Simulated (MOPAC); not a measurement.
**Frequency calculation, with input and output: AlH$_{3}$S$_{2}$O (part 1 of 2)**

AlH$_{3}$S$_{2}$O, computed with PM6-D3, closed shell, dispersion D3 (MOPAC 23.2.5).

The geometry was optimised with PM6-D3.

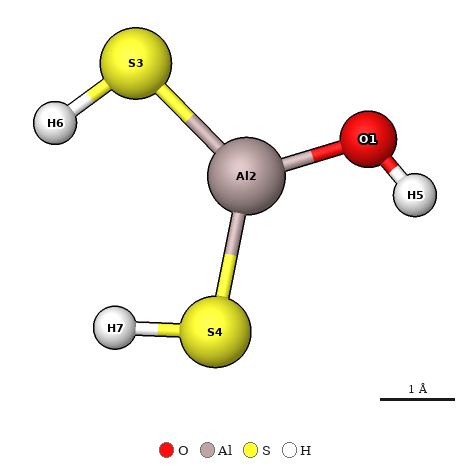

**Figure 1.** The input geometry (ball-and-stick view, seen on its broad side; atoms are numbered from 1 in the order of the input). Sticks mark near contacts.

## Summary

| quantity | value |
| --- | --- |
| outcome | converged |
| heat of formation | −108.88 kcal/mol |
| basis functions | 34 |
| zero-point energy | 0.031820 hartree |
| wavenumbers, lowest and highest | 135 and 2672 cm⁻¹ |
| hardware | 1 thread of Arm Neoverse V2, 24 GiB of memory available, shared host |
| peak memory | 0.072 GiB |

## Remarks

MOPAC's energies along a path are heats of formation.

## Input file (mol.mop)
```
PM6-D3 FORCE THERMO AUX(PRECISION=6) THREADS=1
AlH3OS2

O     -2.020434 1     0.183053 1     0.470600 1
Al    -0.329386 1     0.020349 1     0.168252 1
S      0.981804 1    -0.003868 1     1.874507 1
S      0.324820 1    -0.145557 1    -1.891302 1
H     -2.559413 1     0.185621 1    -0.361613 1
H      2.155318 1    -0.143451 1     1.199759 1
H      1.664910 1    -0.242122 1    -1.673207 1
```

Command:
```bash
mopac mol.mop
```

## The program's output
```
MOPAC v23.2.5
PM6-D3 CALCULATION RESULTS

 *  PM6-D3     - CORRECT DISPERSION USING D3 METHOD
 *  FORCE      - FORCE CALCULATION SPECIFIED
 *  THREADS=1  - MULTI-THREADING NOT USED
 *  AUX        - OUTPUT AUXILIARY INFORMATION
 *  THERMO     - THERMODYNAMIC QUANTITIES TO BE CALCULATED
PM6-D3 FORCE THERMO AUX(PRECISION=6) THREADS=1
 AlH3OS2

   ATOM   CHEMICAL          X               Y               Z
  NUMBER   SYMBOL      (ANGSTROMS)     (ANGSTROMS)     (ANGSTROMS)

     1       O         -2.02043400  *   0.18305300  *   0.47060000  *
     2      Al         -0.32938600  *   0.02034900  *   0.16825200  *
     3       S          0.98180400  *  -0.00386800  *   1.87450700  *
     4       S          0.32482000  *  -0.14555700  *  -1.89130200  *
     5       H         -2.55941300  *   0.18562100  *  -0.36161300  *
     6       H          2.15531800  *  -0.14345100  *   1.19975900  *
     7       H          1.66491000  *  -0.24212200  *  -1.67320700  *

          CARTESIAN COORDINATES

    NO.       ATOM           X           Y           Z

     1         O         -2.0204      0.1831      0.4706
     2        Al         -0.3294      0.0203      0.1683
     3         S          0.9818     -0.0039      1.8745
     4         S          0.3248     -0.1456     -1.8913
     5         H         -2.5594      0.1856     -0.3616
     6         H          2.1553     -0.1435      1.1998
     7         H          1.6649     -0.2421     -1.6732

           Empirical Formula: H3 O Al S2  =     7 atoms

      MOLECULAR POINT GROUP   :   Cs

      RHF CALCULATION, NO. OF DOUBLY OCCUPIED LEVELS = 12

          HEAT OF FORMATION =    -108.876724 KCALS/MOLE

          CARTESIAN COORDINATE DERIVATIVES

   NUMBER  ATOM         X            Y            Z

     1       O      0.000695    -0.000943    -0.009576
     2      Al      0.002743     0.000214    -0.016363
     3       S      0.000299    -0.000821     0.014548
     4       S     -0.001644    -0.001108     0.019479
     5       H      0.001429     0.001583     0.007293
     6       H     -0.003031     0.001053    -0.002179
     7       H     -0.000492     0.000023    -0.013202

 DIPOLE           X         Y         Z       TOTAL
 POINT-CHG.     1.642    -0.903    -0.007     1.874
 HYBRID        -0.036    -0.311     0.002     0.313
 SUM            1.606    -1.215    -0.005     2.014

          GRADIENT NORM =   0.03481

          MOLECULAR WEIGHT =  110.12

          ROTATIONAL CONSTANTS IN CM(-1)

          A =    0.14889105   B =    0.07033560   C =    0.04776949

           PRINCIPAL MOMENTS OF INERTIA IN UNITS OF 10**(-40)*GRAM-CM**2

          A =      188.0083   B =      397.9884   C =      585.9965

          ORIENTATION OF MOLECULE IN FORCE CALCULATION

    NO.       ATOM         X         Y         Z

     1          O      -2.0814    0.0090   -0.0002
     2         Al      -0.3558    0.0090   -0.0002
     3          S       0.6325    1.9207   -0.0002
     4          S       0.6618   -1.9045    0.0007
     5          H      -2.4640   -0.9057    0.0003
     6          H       1.9139    1.4626    0.0020
     7          H       1.9460   -1.4534   -0.0076

    FIRST DERIVATIVES WILL BE USED IN THE CALCULATION OF SECOND DERIVATIVES

          ESTIMATED TIME TO COMPLETE CALCULATION =        0.33 SECONDS

    FOR POINT-GROUP Cs   THERE ARE   2 UNIQUE SYMMETRY FUNCTIONS.

 STEP:   1 TIME =     0.01 SECS, INTEGRAL =      0.01 TIME LEFT: 172799.98
 STEP:   2 TIME =     0.01 SECS, INTEGRAL =      0.02 TIME LEFT: 172799.98
 STEP:   3 TIME =     0.01 SECS, INTEGRAL =      0.02 TIME LEFT: 172799.97
 STEP:   4 TIME =     0.01 SECS, INTEGRAL =      0.03 TIME LEFT: 172799.96
 STEP:   5 TIME =     0.01 SECS, INTEGRAL =      0.04 TIME LEFT: 172799.95
 STEP:   6 TIME =     0.01 SECS, INTEGRAL =      0.05 TIME LEFT: 172799.95
 STEP:   7 TIME =     0.01 SECS, INTEGRAL =      0.05 TIME LEFT: 172799.94
 STEP:   8 TIME =     0.01 SECS, INTEGRAL =      0.06 TIME LEFT: 172799.93
 STEP:   9 TIME =     0.02 SECS, INTEGRAL =      0.08 TIME LEFT: 172799.91
 STEP:  10 TIME =     0.01 SECS, INTEGRAL =      0.09 TIME LEFT: 172799.91
 STEP:  11 TIME =     0.01 SECS, INTEGRAL =      0.09 TIME LEFT: 172799.90
 STEP:  12 TIME =     0.01 SECS, INTEGRAL =      0.10 TIME LEFT: 172799.89
 STEP:  13 TIME =     0.01 SECS, INTEGRAL =      0.11 TIME LEFT: 172799.88
 STEP:  14 TIME =     0.01 SECS, INTEGRAL =      0.12 TIME LEFT: 172799.88
 STEP:  15 TIME =     0.01 SECS, INTEGRAL =      0.12 TIME LEFT: 172799.87
 STEP:  16 TIME =     0.01 SECS, INTEGRAL =      0.13 TIME LEFT: 172799.86
 STEP:  17 TIME =     0.01 SECS, INTEGRAL =      0.14 TIME LEFT: 172799.85
 STEP:  18 TIME =     0.01 SECS, INTEGRAL =      0.15 TIME LEFT: 172799.84
 STEP:  19 TIME =     0.01 SECS, INTEGRAL =      0.16 TIME LEFT: 172799.84
 STEP:  20 TIME =     0.01 SECS, INTEGRAL =      0.16 TIME LEFT: 172799.83
 STEP:  21 TIME =     0.02 SECS, INTEGRAL =      0.18 TIME LEFT: 172799.81

(To convert to Hartree/Bohr^2, multiply by (10^(-21) x N x a0^2)/(4.184 x 627.51) =  0.0642)

           FORCE MATRIX IN MILLIDYNES/ANGSTROM

                  O  1      Al  2       S  3       S  4       H  5       H  6
 ------------------------------------------------------------------------------
     O    1   7.038556
    Al    2   4.872661   9.034962
     S    3   0.292040   3.292967   5.937636
     S    4   0.345555   3.069315   0.367342   5.792153
     H    5   3.130870   0.921186   0.060481   0.043212   3.716398
     H    6   0.059849   0.306434   4.052668   0.019021   0.017102   4.127356
     H    7   0.067777   0.282096   0.018695   4.046902   0.013719   0.012202

                  H  7
 ------------------
     H    7   4.118614

          HEAT OF FORMATION =    -108.876724 KCALS/MOLE

          ZERO POINT ENERGY      19.967 KCAL/MOL

           NORMAL COORDINATE ANALYSIS (Total motion = 1 Angstrom)

   Root No.       1         2         3         4         5         6         7         8

                 1 A"      1 A'      2 A'      2 A"      3 A"      4 A"      3 A'      4 A'

                 135.4     135.8     167.5     199.5     224.6     330.0     515.6     675.0

           1    0.0000    0.1032    0.0003   -0.0000    0.0000    0.0000    0.1585    0.0040
           2    0.0000    0.0105    0.2369    0.0000   -0.0000   -0.0000   -0.0001    0.0117
           3    0.0001    0.0000   -0.0000   -0.0011   -0.0856   -0.0686    0.0000    0.0000
           4    0.0000    0.1070   -0.0014   -0.0000   -0.0000   -0.0000    0.1131   -0.0043
           5   -0.0000   -0.0024   -0.0755    0.0000    0.0000    0.0000   -0.0097    0.1323
           6   -0.0025    0.0000    0.0000    0.0466    0.1363    0.0178    0.0000   -0.0000
           7   -0.0000   -0.0753   -0.0716    0.0000    0.0000   -0.0000   -0.0835   -0.0362
           8    0.0000    0.0881   -0.0388   -0.0000   -0.0000    0.0000   -0.1626   -0.0533
           9    0.0099   -0.0000   -0.0000   -0.0334   -0.0249    0.0019    0.0000    0.0000
          10   -0.0000   -0.0678    0.0788    0.0000    0.0000    0.0000   -0.0915    0.0343
          11   -0.0000   -0.0919   -0.0294   -0.0000   -0.0000   -0.0000    0.1701   -0.0442
          12   -0.0129   -0.0000    0.0000   -0.0309   -0.0242   -0.0073   -0.0000   -0.0000
          13    0.0000    0.0922   -0.1971    0.0000    0.0000   -0.0000    0.1330    0.0986
          14    0.0000    0.0180    0.3258   -0.0000   -0.0000    0.0001    0.0154   -0.0358
          15    0.0614    0.0000   -0.0001   -0.0356   -0.2015    0.7938    0.0000    0.0000
          16    0.0000   -0.0251   -0.0464   -0.0000    0.0000   -0.0000   -0.0502   -0.1021
          17   -0.0000    0.2305    0.0363    0.0001   -0.0000    0.0000   -0.0915   -0.2729
          18   -0.4081    0.0001   -0.0000    0.4679   -0.3132    0.0495   -0.0000    0.0000
          19   -0.0000   -0.0190    0.0465   -0.0000    0.0000    0.0000   -0.0580    0.1178
          20    0.0001   -0.2326    0.0680    0.0001   -0.0000   -0.0000    0.0978   -0.3176
          21    0.5051   -0.0001    0.0000    0.3845   -0.2142   -0.0610   -0.0001    0.0000

   Root No.       9        10        11        12        13        14        15

                 5 A'      6 A'      7 A'      8 A'      9 A'     10 A'     11 A'

                 793.0     823.2     976.9    1114.0    2538.0    2666.4    2672.4

           1    0.0229   -0.0282    0.3150   -0.0314   -0.0226    0.0000    0.0001
           2   -0.0000    0.0023    0.0049    0.0606   -0.0446   -0.0003    0.0001
           3   -0.0000   -0.0000    0.0000   -0.0000    0.0000    0.0001    0.0000
           4    0.0038   -0.0036   -0.2137   -0.0062   -0.0058   -0.0001   -0.0010
           5    0.0418    0.0337   -0.0106   -0.0289   -0.0033    0.0012   -0.0002
           6   -0.0000   -0.0000   -0.0000    0.0000   -0.0000    0.0000    0.0000
           7   -0.0079    0.0010    0.0094   -0.0003    0.0002    0.0117   -0.0163
           8   -0.0116   -0.0433    0.0118    0.0050    0.0003   -0.0044    0.0061
           9   -0.0000    0.0000    0.0000    0.0000    0.0000   -0.0000   -0.0000
          10   -0.0006    0.0057    0.0055   -0.0008    0.0003   -0.0163   -0.0118
          11   -0.0442   -0.0067   -0.0069    0.0039   -0.0001   -0.0060   -0.0043
          12    0.0001   -0.0000   -0.0000    0.0000   -0.0000   -0.0000   -0.0000
          13    0.0757    0.0540    0.1609    0.7129    0.4941   -0.0006   -0.0015
          14   -0.0278   -0.0429    0.0021   -0.4080    0.7942    0.0016   -0.0014
          15   -0.0000   -0.0000   -0.0000    0.0001   -0.0001    0.0001    0.0001
          16   -0.0129    0.2618    0.0507   -0.0197    0.0035   -0.3836    0.5337
          17   -0.0324    0.7316    0.1594   -0.0473    0.0008    0.1278   -0.1781
          18   -0.0000   -0.0001   -0.0000    0.0000    0.0000   -0.0001    0.0000
          19   -0.2542    0.0144    0.0349    0.0094    0.0016    0.5344    0.3839
          20    0.7177   -0.0371   -0.1136   -0.0183   -0.0033    0.1760    0.1267
          21   -0.0000    0.0000    0.0000    0.0000    0.0000   -0.0001   -0.0000

           MASS-WEIGHTED COORDINATE ANALYSIS (NORMAL COORDINATES)

   Root No.       1         2         3         4         5         6         7         8

                 1 A"      1 A'      2 A'      2 A"      3 A"      4 A"      3 A'      4 A'

                 135.4     135.8     167.5     199.5     224.6     330.0     515.6     675.0

           1    0.0001    0.3429    0.0009   -0.0000    0.0000    0.0000    0.3625    0.0165
           2    0.0000    0.0351    0.7381    0.0000   -0.0001   -0.0001   -0.0001    0.0487
           3    0.0006    0.0001   -0.0001   -0.0061   -0.3729   -0.3216    0.0001    0.0001
           4    0.0001    0.4620   -0.0057   -0.0000   -0.0000   -0.0000    0.3359   -0.0234
           5   -0.0000   -0.0103   -0.3055    0.0001    0.0001    0.0000   -0.0288    0.7161
           6   -0.0196    0.0000    0.0000    0.3436    0.7711    0.1087    0.0000   -0.0001
           7   -0.0001   -0.3542   -0.3159    0.0000    0.0000   -0.0000   -0.2705   -0.2138
           8    0.0001    0.4147   -0.1712   -0.0000   -0.0000    0.0000   -0.5263   -0.3143
           9    0.0851   -0.0001   -0.0000   -0.2687   -0.1536    0.0129    0.0001    0.0000
          10   -0.0000   -0.3190    0.3478    0.0000    0.0000    0.0000   -0.2963    0.2023
          11   -0.0001   -0.4324   -0.1297   -0.0000   -0.0000   -0.0000    0.5506   -0.2608
          12   -0.1102   -0.0000    0.0001   -0.2486   -0.1491   -0.0487   -0.0002   -0.0000
          13    0.0000    0.0769   -0.1541    0.0000    0.0000   -0.0000    0.0764    0.1032
          14    0.0000    0.0150    0.2548   -0.0000   -0.0000    0.0001    0.0088   -0.0374
          15    0.0931    0.0000   -0.0000   -0.0507   -0.2203    0.9347    0.0000    0.0000
          16    0.0000   -0.0209   -0.0363   -0.0000    0.0000   -0.0000   -0.0288   -0.1068
          17   -0.0001    0.1923    0.0284    0.0001   -0.0001    0.0000   -0.0525   -0.2855
          18   -0.6195    0.0001   -0.0000    0.6670   -0.3424    0.0582   -0.0000    0.0000
          19   -0.0000   -0.0159    0.0363   -0.0000    0.0000    0.0000   -0.0333    0.1232
          20    0.0001   -0.1940    0.0532    0.0001   -0.0000   -0.0000    0.0562   -0.3322
          21    0.7667   -0.0001    0.0000    0.5481   -0.2342   -0.0719   -0.0000    0.0000

   Root No.       9        10        11        12        13        14        15

                 5 A'      6 A'      7 A'      8 A'      9 A'     10 A'     11 A'

                 793.0     823.2     976.9    1114.0    2538.0    2666.4    2672.4

           1    0.1082   -0.1326    0.7397   -0.1419   -0.0940    0.0000    0.0008
           2   -0.0000    0.0107    0.0115    0.2740   -0.1858   -0.0016    0.0005
           3   -0.0002   -0.0001    0.0000   -0.0001    0.0000    0.0005    0.0002
           4    0.0230   -0.0219   -0.6517   -0.0365   -0.0315   -0.0007   -0.0071
           5    0.2563    0.2059   -0.0323   -0.1694   -0.0178    0.0086   -0.0016
           6   -0.0001   -0.0000   -0.0000    0.0000   -0.0000    0.0001    0.0000
           7   -0.0530    0.0068    0.0312   -0.0022    0.0012    0.0937   -0.1307
           8   -0.0776   -0.2886    0.0394    0.0320    0.0018   -0.0355    0.0487
           9   -0.0003    0.0002    0.0000    0.0000    0.0000   -0.0003   -0.0002
          10   -0.0043    0.0378    0.0183   -0.0054    0.0016   -0.1309   -0.0943
          11   -0.2958   -0.0445   -0.0228    0.0252   -0.0009   -0.0483   -0.0342
          12    0.0005   -0.0000   -0.0000    0.0000   -0.0000   -0.0002   -0.0000
          13    0.0897    0.0638    0.0948    0.8091    0.5163   -0.0008   -0.0021
          14   -0.0330   -0.0508    0.0012   -0.4631    0.8299    0.0022   -0.0020
          15   -0.0000   -0.0000   -0.0000    0.0001   -0.0001    0.0002    0.0001
          16   -0.0153    0.3095    0.0299   -0.0224    0.0037   -0.5453    0.7589
          17   -0.0384    0.8649    0.0939   -0.0537    0.0009    0.1817   -0.2532
          18   -0.0000   -0.0001   -0.0000    0.0000    0.0000   -0.0002    0.0000
          19   -0.3014    0.0170    0.0206    0.0107    0.0016    0.7598    0.5458
          20    0.8509   -0.0438   -0.0669   -0.0207   -0.0035    0.2503    0.1802
          21   -0.0001    0.0000    0.0000    0.0000    0.0000   -0.0001   -0.0000

          DESCRIPTION OF VIBRATIONS

 VIBRATION          1    1A"         ATOM PAIR     ENERGY CONTRIBUTION    RADIAL
 FREQUENCY           135.39         S 4 -- H 7         +54.6% ( 94.3%)      0.0%
 TRANSITION DIPOLE   0.1328         S 3 -- H 6         +42.1% ( 82.8%)      0.0%
 TRAVEL (Ang.)       0.9949         O 1 -- H 5          +2.8% ( 21.5%)      0.0%
 REDUCED MASS        0.5031         Al2 -- S 3          +0.3% (  6.4%)      0.0%
 EFFECTIVE MASS      1.2125
 FORCE CONSTANT      0.0054

 VIBRATION          2    1A'         ATOM PAIR     ENERGY CONTRIBUTION    RADIAL
 FREQUENCY           135.83         Al2 -- S 3         +33.5% (284.7%)      0.0%
 TRANSITION DIPOLE   0.8467         Al2 -- S 4         +32.1% (278.5%)      0.0%
 TRAVEL (Ang.)       0.2669         O 1 -- H 5         +16.6% (200.2%)     20.6%
 REDUCED MASS        6.9676         O 1 -- Al2         +11.3% (165.3%)     87.3%
 EFFECTIVE MASS    184.7650
 FORCE CONSTANT      0.0757

 VIBRATION          3    2A'         ATOM PAIR     ENERGY CONTRIBUTION    RADIAL
 FREQUENCY           167.52         O 1 -- Al2         +65.4% (283.1%)      0.0%
 TRANSITION DIPOLE   0.8938         Al2 -- S 4         +11.3% (117.7%)      0.1%
 TRAVEL (Ang.)       0.2561         Al2 -- S 3          +9.3% (106.8%)      0.5%
 REDUCED MASS        6.1352         S 3 -- H 6          +5.3% ( 80.6%)     32.6%
 EFFECTIVE MASS    104.6617
 FORCE CONSTANT      0.1014

 VIBRATION          4    2A"         ATOM PAIR     ENERGY CONTRIBUTION    RADIAL
 FREQUENCY           199.52         S 3 -- H 6         +37.8% ( 63.5%)      0.0%
 TRANSITION DIPOLE   0.6998         S 4 -- H 7         +22.2% ( 48.6%)      0.0%
 TRAVEL (Ang.)       0.5946         Al2 -- S 3         +14.8% ( 39.8%)      0.0%
 REDUCED MASS        0.9561         Al2 -- S 4         +14.5% ( 39.3%)      0.0%
 EFFECTIVE MASS      7.3300         O 1 -- Al2         +10.2% ( 33.0%)      0.0%
 FORCE CONSTANT      0.0224
```

The MOPAC run behind this (7 atoms in its input) needed 0.26 s of wall time on one thread of Arm Neoverse V2. The machine was shared with other jobs, which can slow a run.
